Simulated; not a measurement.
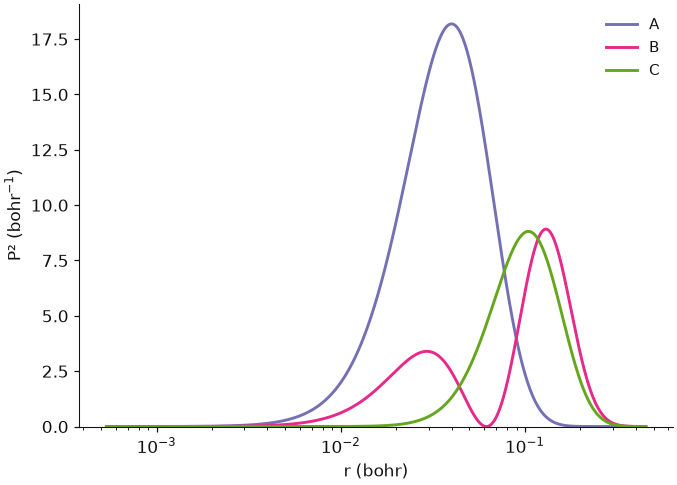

Pu⁷⁵⁺ (Z = 94, 19 electrons); electrons: [Ar] 3d1. All numbers are computed, not measured: scalar-relativistic Kohn-Sham, SCAN, spin-unpolarised, spherical densities, finite nucleus (the in-house radial solver).

The plot shows the radial probability densities P² of 2p, 3p and 3d.

Question: Which curve belongs to which orbital?

Answer: A is 2p; B is 3p; C is 3d. 2p: outer maximum at 0.0400 bohr, ⟨r⟩ = 0.0515 bohr, 0 nodes, eigenvalue −25.36 keV; 3d: outer maximum at 0.104 bohr, ⟨r⟩ = 0.124 bohr, 0 nodes, eigenvalue −9479 eV; 3p: outer maximum at 0.130 bohr, ⟨r⟩ = 0.138 bohr, 1 node, eigenvalue −10.29 keV.

Timing: the run behind this took 0.07 s on one thread (processor not recorded).
